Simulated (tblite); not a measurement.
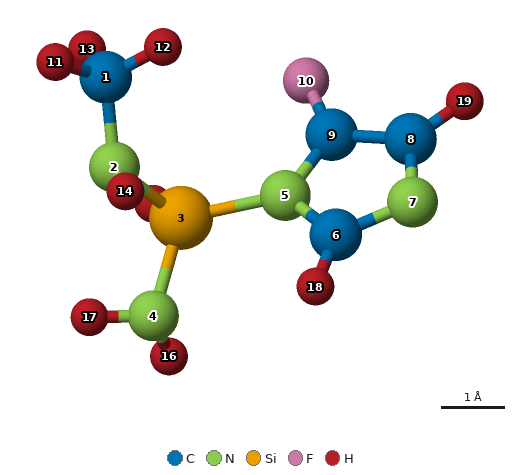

**Figure 1.** The structure as given in the input (ball-and-stick view, seen at a tilt; atoms are numbered from 1 in the order of the input). Bond lengths as drawn: C–C 1.38 Å, C–F 1.34 Å, C–H 1.07 to 1.10 Å, C–N 1.33 to 1.44 Å, H–N 1.01 to 1.03 Å, H–Si 1.47 Å and N–Si 1.68 to 1.72 Å.

Geometry relaxation of C₄H₉FN₄Si (part 1 of 2)

C₄H₉FN₄Si, computed with GFN2-xTB geometry optimisation, gas phase (tblite 0.8.0).

It belongs to a series of runs on one base structure; here: H on Si replaced by NH2.

Output
```
step      E/eV     max force
  0    -853.10441    2.182
  1    -853.27228    1.071
  2    -853.35149    0.762
  3    -853.44881    0.696
  4    -853.49202    0.515
  5    -853.52943    0.457
  6    -853.56656    0.468
  7    -853.59819    0.525
  8    -853.61777    0.441
  9    -853.63058    0.296
 10    -853.64022    0.284
 11    -853.65035    0.278
 12    -853.66018    0.237
 13    -853.66677    0.167
 14    -853.67124    0.173
 15    -853.67586    0.185
 16    -853.68116    0.222
 17    -853.68657    0.176
 18    -853.69105    0.145
 19    -853.69463    0.144
 20    -853.69773    0.121
 21    -853.70086    0.130
 22    -853.70401    0.130
 23    -853.70689    0.148
 24    -853.70946    0.124
 25    -853.71161    0.128
 26    -853.71316    0.103
 27    -853.71423    0.080
 28    -853.71515    0.084
 29    -853.71623    0.080
 30    -853.71758    0.092
 31    -853.71909    0.092
 32    -853.72055    0.108
 33    -853.72201    0.113
 34    -853.72356    0.100
 35    -853.72516    0.102
 36    -853.72642    0.081
 37    -853.72737    0.059
 38    -853.72816    0.073
 39    -853.72903    0.074
 40    -853.72988    0.065
 41    -853.73067    0.068
 42    -853.73143    0.078
 43    -853.73237    0.082
 44    -853.73326    0.081
 45    -853.73391    0.058
 46    -853.73432    0.055
 47    -853.73477    0.053
 48    -853.73534    0.084
 49    -853.73603    0.084
 50    -853.73659    0.049
 51    -853.73696    0.045
 52    -853.73725    0.041
 53    -853.73760    0.047
 54    -853.73799    0.044
 55    -853.73833    0.049
 56    -853.73868    0.045
 57    -853.73909    0.055
 58    -853.73956    0.059
 59    -853.74007    0.059
 60    -853.74051    0.054
 61    -853.74090    0.051
 62    -853.74127    0.053
 63    -853.74181    0.067
 64    -853.74252    0.064
 65    -853.74325    0.061
 66    -853.74377    0.049
 67    -853.74412    0.050
 68    -853.74439    0.045
 69    -853.74478    0.059
 70    -853.74528    0.046
 71    -853.74566    0.040
 72    -853.74589    0.031
 73    -853.74604    0.032
 74    -853.74616    0.028
 75    -853.74630    0.028
 76    -853.74644    0.034
 77    -853.74662    0.036
 78    -853.74690    0.038
 79    -853.74724    0.048
 80    -853.74753    0.038
 81    -853.74778    0.046
 82    -853.74805    0.054
 83    -853.74853    0.049
 84    -853.74926    0.046
 85    -853.74998    0.101
 86    -853.75044    0.077
 87    -853.75103    0.057
 88    -853.75140    0.044
 89    -853.75177    0.030
 90    -853.75192    0.023
 91    -853.75207    0.024
 92    -853.75215    0.019
 93    -853.75222    0.017
 94    -853.75228    0.018
 95    -853.75239    0.025
 96    -853.75254    0.030
 97    -853.75271    0.029
 98    -853.75284    0.026
 99    -853.75292    0.032
100    -853.75304    0.030
101    -853.75316    0.022
102    -853.75325    0.015
103    -853.75330    0.016
104    -853.75335    0.016
105    -853.75340    0.015
106    -853.75346    0.013
107    -853.75352    0.018
108    -853.75359    0.021
109    -853.75369    0.024
110    -853.75381    0.024
111    -853.75392    0.028
112    -853.75403    0.029
113    -853.75418    0.026
114    -853.75440    0.033
115    -853.75465    0.028
116    -853.75473    0.068
117    -853.75490    0.029
118    -853.75496    0.014
119    -853.75500    0.015
120    -853.75503    0.011
121    -853.75505    0.010
122    -853.75506    0.010
123    -853.75508    0.010
```

Trajectory as extended XYZ (Å, eV, eV/Å), 12 of the 124 frames kept, from step=0 to step=123
```
19
Properties=species:S:1:pos:R:3:forces:R:3 step=0 energy=-853.10441
C    -2.1580    1.3530   -0.0843   -0.7210   0.3980   0.2360
N    -1.8076   -0.0006    0.2665   -0.2900   0.6720   0.7640
Si   -0.5056   -0.8745   -0.3884   -0.9480   0.6640  -1.8500
N    -0.7815   -2.2960    0.4574   -0.1780  -2.0030   0.3720
N     1.0242   -0.1574   -0.0406   -0.3420  -0.2260  -0.7510
C     1.7721   -0.3508    1.0701    1.5090   0.7780   0.1110
N     2.8964    0.3518    1.0195   -1.0440  -0.3550  -0.3530
C     2.8587    1.0221   -0.1750   -0.1470  -0.1440   0.0530
C     1.7010    0.7086   -0.8507    1.5000   0.2990   1.1660
F     1.3154    1.1796   -2.0438   -0.4080  -0.4440   0.3230
H    -3.0816    1.6429    0.4474    0.2880  -0.1180  -0.1020
H    -1.3840    2.0658    0.1891    0.1670   0.2240  -0.0650
H    -2.3771    1.4482   -1.1457    0.2270  -0.2020  -0.0380
H    -1.7158   -0.0676    1.2861   -0.4340   0.0660  -0.2870
H    -0.7750   -1.1364   -1.8141    0.3990   0.5070   0.0210
H    -0.3421   -3.0718   -0.0193    0.1350  -0.2700   0.4820
H    -1.7798   -2.4830    0.4126    0.2430  -0.1310   0.3860
H     1.4804   -1.0046    1.8903    0.1160   0.3950  -0.5820
H     3.6502    1.6802   -0.4847   -0.0700  -0.1100   0.1130
19
Properties=species:S:1:pos:R:3:forces:R:3 step=11 energy=-853.65035
C    -2.1746    1.4116   -0.0715    0.0240   0.0820  -0.0650
N    -1.7955    0.0732    0.3144   -0.0580  -0.0070   0.0000
Si   -0.5912   -0.8745   -0.4591    0.0760  -0.0770   0.2560
N    -0.7751   -2.3771    0.3637    0.0450  -0.0140   0.0830
N     1.0349   -0.2187   -0.0991   -0.1090  -0.1050   0.0260
C     1.7923   -0.3614    1.0299   -0.0530   0.0020  -0.1160
N     2.8766    0.3557    1.0113   -0.0890  -0.1310   0.1000
C     2.8661    1.0307   -0.1728   -0.0510  -0.0920   0.0590
C     1.7378    0.6855   -0.8457   -0.0810  -0.1100   0.1100
F     1.2531    1.1054   -2.0211    0.0350  -0.0440  -0.0280
H    -3.0925    1.7051    0.4306   -0.1370  -0.0470   0.0560
H    -1.4136    2.1576    0.1679    0.1280   0.0680   0.0090
H    -2.3480    1.4325   -1.1418    0.0220   0.0160  -0.1320
H    -1.8652   -0.0471    1.3150   -0.0150  -0.0510   0.0090
H    -0.6834   -0.9123   -1.9071   -0.0370   0.1500  -0.0880
H    -0.2590   -3.2006    0.1014    0.1060   0.1480  -0.0390
H    -1.7257   -2.6393    0.5738    0.0710   0.0260  -0.0070
H     1.4875   -1.0012    1.8363    0.0570   0.0320  -0.1210
H     3.6656    1.6842   -0.4336    0.0670   0.1550  -0.1130
19
Properties=species:S:1:pos:R:3:forces:R:3 step=22 energy=-853.70401
C    -2.1754    1.4343   -0.0883   -0.0230   0.0660  -0.0080
N    -1.8271    0.0932    0.3190   -0.0220  -0.0030   0.0070
Si   -0.6175   -0.8548   -0.4344    0.0510   0.0130  -0.0070
N    -0.7068   -2.3484    0.4111   -0.0100  -0.0580  -0.0330
N     1.0291   -0.2751   -0.1022   -0.0120   0.0350  -0.0310
C     1.7893   -0.4120    1.0215   -0.0570  -0.0450  -0.0070
N     2.8625    0.3200    1.0198   -0.0920  -0.0120  -0.0730
C     2.8385    1.0032   -0.1618    0.0260   0.0200  -0.0630
C     1.7201    0.6385   -0.8402    0.0330   0.0260  -0.0110
F     1.2628    1.0336   -2.0362   -0.0050  -0.0020   0.0310
H    -3.1091    1.7278    0.3865   -0.0820   0.0280  -0.0150
H    -1.4119    2.1727    0.1706    0.0760   0.0380   0.0580
H    -2.3066    1.4564   -1.1662   -0.0090  -0.0140  -0.0640
H    -1.9525   -0.0382    1.3113   -0.0100  -0.0160   0.0320
H    -0.7376   -0.7516   -1.8850   -0.0590  -0.0690   0.0500
H    -0.1280   -3.1129    0.1087    0.1300   0.0090   0.0030
H    -1.6308   -2.6995    0.6000   -0.0460   0.0150   0.0050
H     1.4900   -1.0738    1.8043    0.0310  -0.0530   0.0910
H     3.6010    1.6957   -0.4458    0.0800   0.0210   0.0360
19
Properties=species:S:1:pos:R:3:forces:R:3 step=34 energy=-853.72356
C    -2.1793    1.4637   -0.0931    0.0160  -0.0070  -0.0040
N    -1.8582    0.1139    0.3291    0.0440   0.0650  -0.0040
Si   -0.6453   -0.8431   -0.4140   -0.0770  -0.0250   0.0170
N    -0.6718   -2.3457    0.4194   -0.0020  -0.0120   0.0150
N     1.0087   -0.2697   -0.1130    0.0010  -0.0110  -0.0050
C     1.7751   -0.4368    1.0038   -0.0100  -0.0150   0.0110
N     2.8554    0.2820    1.0012    0.0240  -0.0160   0.0500
C     2.8387    0.9828   -0.1685    0.0390  -0.0050   0.0280
C     1.7119    0.6413   -0.8438   -0.0010   0.0160  -0.0150
F     1.2610    1.0439   -2.0372   -0.0670   0.0360  -0.0340
H    -3.1422    1.7593    0.3261    0.0430   0.0020  -0.0350
H    -1.4223    2.1994    0.2070   -0.0450  -0.0610   0.0650
H    -2.2463    1.4908   -1.1799   -0.0120  -0.0420   0.0390
H    -2.0110   -0.0208    1.3190    0.0000   0.0310  -0.0570
H    -0.8420   -0.7864   -1.8573    0.0440   0.0040  -0.0100
H     0.0057   -3.0417    0.1551    0.0230   0.0080   0.0310
H    -1.5656   -2.7840    0.5686    0.0110   0.0290  -0.0260
H     1.4984   -1.1072    1.7892   -0.0620  -0.0270   0.0070
H     3.6193    1.6676   -0.4191    0.0330   0.0290  -0.0720
19
Properties=species:S:1:pos:R:3:forces:R:3 step=45 energy=-853.73391
C    -2.1733    1.4766   -0.0919   -0.0060  -0.0150  -0.0030
N    -1.8609    0.1288    0.3343    0.0060  -0.0140  -0.0100
Si   -0.6610   -0.8423   -0.4061   -0.0060  -0.0360  -0.0070
N    -0.6546   -2.3379    0.4400   -0.0240  -0.0050   0.0170
N     0.9877   -0.2555   -0.1189   -0.0260   0.0180   0.0210
C     1.7584   -0.4521    0.9882    0.0090   0.0040  -0.0060
N     2.8554    0.2431    0.9824    0.0170  -0.0320   0.0150
C     2.8409    0.9579   -0.1805    0.0070  -0.0110   0.0190
C     1.6960    0.6537   -0.8447   -0.0060   0.0080   0.0060
F     1.2199    1.1033   -2.0118   -0.0200  -0.0040  -0.0390
H    -3.1628    1.7558    0.2700   -0.0040   0.0200  -0.0060
H    -1.4455    2.2122    0.2689   -0.0220  -0.0120   0.0200
H    -2.1775    1.5115   -1.1790    0.0140   0.0030   0.0000
H    -2.0384   -0.0065    1.3188    0.0060  -0.0120  -0.0230
H    -0.8402   -0.8202   -1.8519   -0.0060   0.0300  -0.0280
H     0.0897   -2.9883    0.2457   -0.0190   0.0300   0.0160
H    -1.5279   -2.8317    0.5130   -0.0010  -0.0040   0.0040
H     1.4499   -1.1213    1.7647    0.0570   0.0120   0.0050
H     3.6343    1.6221   -0.4488    0.0220   0.0200  -0.0020
19
Properties=species:S:1:pos:R:3:forces:R:3 step=56 energy=-853.73868
C    -2.1755    1.4780   -0.0918   -0.0180  -0.0070  -0.0130
N    -1.8813    0.1222    0.3168    0.0130  -0.0140   0.0160
Si   -0.6686   -0.8393   -0.4122    0.0200  -0.0250  -0.0040
N    -0.6671   -2.3229    0.4533    0.0210  -0.0370   0.0070
N     0.9749   -0.2428   -0.1047    0.0150   0.0130  -0.0100
C     1.7677   -0.4617    0.9825    0.0030  -0.0080  -0.0070
N     2.8749    0.2165    0.9602   -0.0050   0.0100  -0.0180
C     2.8455    0.9444   -0.1944    0.0030   0.0140  -0.0050
C     1.6809    0.6645   -0.8366    0.0290  -0.0070  -0.0130
F     1.1896    1.1212   -1.9967    0.0070  -0.0010   0.0330
H    -3.1838    1.7488    0.2227    0.0040   0.0200   0.0120
H    -1.4668    2.2034    0.3243   -0.0410  -0.0030  -0.0100
H    -2.1252    1.5325   -1.1764    0.0220   0.0380  -0.0090
H    -2.0539   -0.0231    1.3004   -0.0410   0.0000   0.0090
H    -0.8325   -0.8050   -1.8616    0.0040  -0.0070   0.0180
H     0.1141   -2.9445    0.3209   -0.0160   0.0050   0.0010
H    -1.5211   -2.8528    0.4916   -0.0110   0.0260  -0.0090
H     1.4745   -1.1325    1.7627    0.0130  -0.0100   0.0080
H     3.6440    1.6024   -0.4686   -0.0210  -0.0100  -0.0070
19
Properties=species:S:1:pos:R:3:forces:R:3 step=67 energy=-853.74412
C    -2.1863    1.4866   -0.0929    0.0040  -0.0180   0.0050
N    -1.8958    0.1229    0.2954    0.0160   0.0140   0.0090
Si   -0.6589   -0.8381   -0.3941   -0.0020   0.0220   0.0120
N    -0.6807   -2.3159    0.4832   -0.0060   0.0120  -0.0140
N     0.9856   -0.2401   -0.0896   -0.0110   0.0140   0.0130
C     1.8081   -0.4762    0.9725    0.0080  -0.0080  -0.0100
N     2.9180    0.1961    0.9261    0.0080  -0.0030  -0.0110
C     2.8605    0.9368   -0.2186    0.0020   0.0230  -0.0010
C     1.6771    0.6722   -0.8306   -0.0010  -0.0090   0.0090
F     1.1565    1.1569   -1.9658   -0.0050  -0.0250   0.0230
H    -3.2207    1.7300    0.1540    0.0070  -0.0020  -0.0140
H    -1.5296    2.2088    0.4048   -0.0130  -0.0010  -0.0080
H    -2.0511    1.5868   -1.1671    0.0160   0.0040   0.0020
H    -2.1523   -0.0558    1.2546   -0.0020  -0.0220   0.0050
H    -0.8073   -0.8153   -1.8458    0.0140  -0.0190   0.0040
H     0.1056   -2.9393    0.4031    0.0160   0.0280  -0.0260
H    -1.5342   -2.8461    0.4565   -0.0370  -0.0150   0.0300
H     1.5424   -1.1533    1.7576   -0.0260  -0.0080  -0.0210
H     3.6533    1.5922   -0.5107    0.0130   0.0140  -0.0050
```

Run time: the GFN2-xTB geometry optimisation behind this (19 atoms in its input) took 1.1 s of wall time on one thread of Arm Neoverse V1, with a peak memory of 0.18 GiB. The host was shared with other jobs.
